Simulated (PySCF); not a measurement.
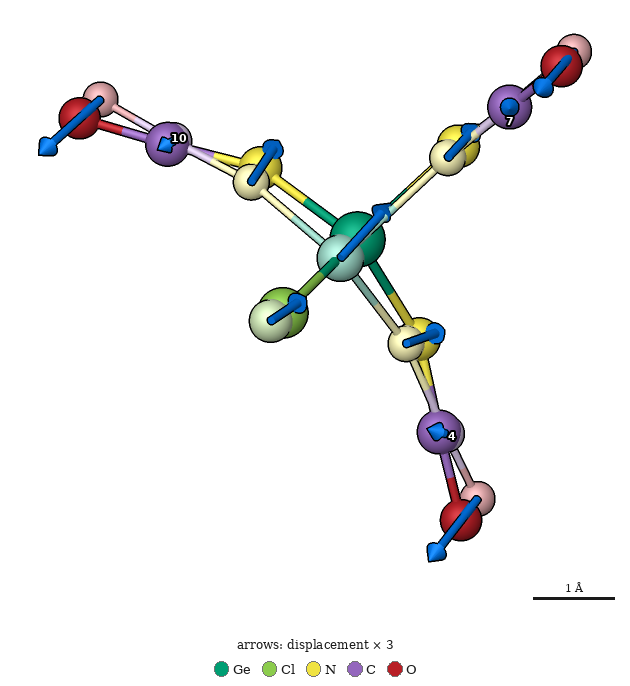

A relaxation of GeC$_{3}$N$_{3}$O$_{3}$Cl. The starting structure is drawn faded, the final one solid; blue arrows show the displacements, magnified 3 times. The two geometries are superimposed by the best rigid fit.

Style: ball-and-stick. Shown at a tilt.

The start comes from GFN2-xTB. Its atoms were then displaced at random by about 0.03 Å.

Theory: PySCF 2.14.0, density-fitted response routines, PBE0-D3(BJ)/def2-SVP geometry optimisation, gas phase. 

**What did the optimiser do to the structure, and how much energy did it gain?**

The atom that moves furthest after the best rigid fit is an O atom (0.49 Å). Largest moves by element: O 0.49 Å, Ge 0.40 Å, N 0.37 Å, Cl 0.30 Å, C 0.11 Å. Some distances before and after: C–N 1.349 → 1.206 Å, C–O 1.049 → 1.162 Å, Ge–N 1.893 → 1.784 Å, Ge–N 1.681 → 1.784 Å. Bond angles that change, for instance: Ge–N–C 167.2° → 148.2°, Ge–N–C 165.2° → 148.4°, Ge–N–C 162.9° → 150.1°. Over 16 geometry steps the energy falls by 208.5 kJ/mol. Cost: 14 min on 1 thread of Intel(R) Xeon(R) Processor @ 2.50GHz, on a shared host.
